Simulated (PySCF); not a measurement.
**Core-level calculation of C₄H₉B**

C₄H₉B, computed with delta-SCF UKS PBE0, pcX-2 on the ionised atom, pcseg-1 elsewhere, spin-free X2C (PySCF 2.14.0).

Figures and captions count atoms from 1; the log counts them from 0 in places.

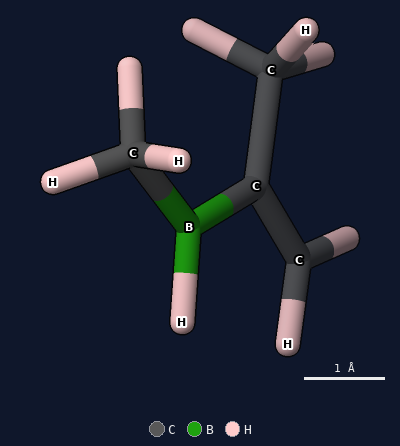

*The structure (stick view, seen at a tilt).*

Bond lengths as drawn: B–C 1.56 Å, B–H 1.22 Å, C–C 1.35 to 1.50 Å and C–H 1.09 to 1.11 Å.

## Summary

| quantity | value |
| --- | --- |
| outcome | converged |
| hardware | 1 CPU thread, shared host |
| wall time | 33 s |
| peak memory | 0.56 GiB |

## Notes

The core-hole state is spin-contaminated.

## Input
```
{"job": {"kind": "xps", "xc": "PBE0"}, "charge": 0, "multiplicity": 1}
C     -1.564114     1.260399     0.376261
C     -0.650974     0.268364     0.362036
C     -1.045808    -1.158442     0.624957
B      0.824437     0.660470     0.049330
C      2.015837    -0.351030    -0.006649
H     -2.628002     1.079256     0.577245
H     -1.268855     2.296138     0.183264
H     -0.824078    -1.796504    -0.246672
H     -2.116716    -1.262588     0.856442
H     -0.472846    -1.581206     1.466510
H      1.055554     1.840615    -0.129945
H      2.691121    -0.143710    -0.852883
H      1.739927    -1.415664    -0.012283
H      2.630829    -0.170056     0.896892
```

The first line tells a small driver script what to run in PySCF; the rest is the geometry in Å.

Command:
```bash
OMP_NUM_THREADS=1 python <driver script> task.json out
```

## Output
```
ground state, core basis on atom 0 (C), 146 functions
  cycle   1  E = -182.44057973  |g| = 3.79e-01
  cycle   2  E = -182.43627837  |g| = 4.04e-01
  cycle   3  E = -182.48091491  |g| = 6.09e-02
  cycle   4  E = -182.48158291  |g| = 3.38e-02
  cycle   5  E = -182.48187318  |g| = 4.84e-03
  cycle   6  E = -182.48187967  |g| = 1.12e-03
  cycle   7  E = -182.48188086  |g| = 2.49e-04
  E(ground) = -182.48193012 Eh
hole in C 1s of atom 0
  cycle   1  E = -171.25169804  |g| = 1.51e+00
  cycle   2  E = -170.71458704  |g| = 1.72e+00
  cycle   3  E = -171.78197275  |g| = 3.22e-01
[... 7 cycles left out ...]
  E(ion) = -171.83132434 Eh   <S^2> = 0.7853   hole on atom = 1.000   binding energy = 289.818 eV
ground state, core basis on atom 1 (C), 146 functions
[... 5 cycles left out ...]
  E(ground) = -182.48285564 Eh
hole in C 1s of atom 1
[... 10 cycles left out ...]
  E(ion) = -171.83791825 Eh   <S^2> = 0.7878   hole on atom = 1.000   binding energy = 289.664 eV
ground state, core basis on atom 2 (C), 146 functions
[... 5 cycles left out ...]
  E(ground) = -182.48055013 Eh
hole in C 1s of atom 2
[... 9 cycles left out ...]
  E(ion) = -171.81634512 Eh   <S^2> = 0.7628   hole on atom = 1.000   binding energy = 290.188 eV
ground state, core basis on atom 3 (B), 146 functions
[... 5 cycles left out ...]
  E(ground) = -182.47466473 Eh
hole in B 1s of atom 3
[... 13 cycles left out ...]
  E(ion) = -175.31388658 Eh   <S^2> = 0.8990   hole on atom = 1.000   binding energy = 194.855 eV
ground state, core basis on atom 4 (C), 146 functions
[... 4 cycles left out ...]
  cycle   5  E = -182.47992074  |g| = 1.20e-04
  E(ground) = -182.48001392 Eh
hole in C 1s of atom 4
  cycle   1  E = -171.28857555  |g| = 1.51e+00
  cycle   2  E = -171.00692256  |g| = 1.51e+00
  cycle   3  E = -171.80383365  |g| = 2.74e-01
  cycle   4  E = -171.82183193  |g| = 1.72e-01
  cycle   5  E = -171.83949080  |g| = 2.68e-02
  cycle   6  E = -171.83983089  |g| = 1.10e-02
  cycle   7  E = -171.83989558  |g| = 2.01e-03
  cycle   8  E = -171.83990041  |g| = 7.88e-04
  cycle   9  E = -171.83990117  |g| = 3.64e-04
  E(ion) = -171.84000217 Eh   <S^2> = 0.7620   hole on atom = 1.000   binding energy = 289.529 eV
```

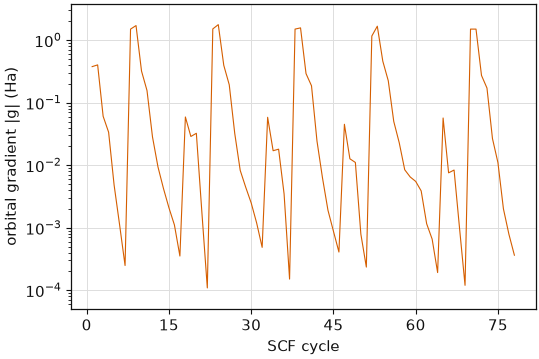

*Convergence of the self-consistent field: orbital gradient |g| against the SCF cycle.*

All cycles printed in the log are drawn one after another.

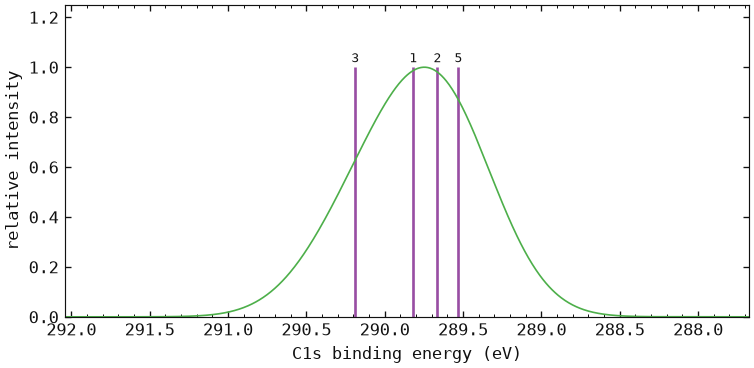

*C1s binding energies by ΔSCF of the atoms computed, labelled by atom number, with a Gaussian envelope of 0.8 eV full width.*

They run from 289.53 eV (atom 5) to 290.19 eV (atom 3).

Hardware used: one thread of Arm Neoverse V2. The machine was shared with other jobs.
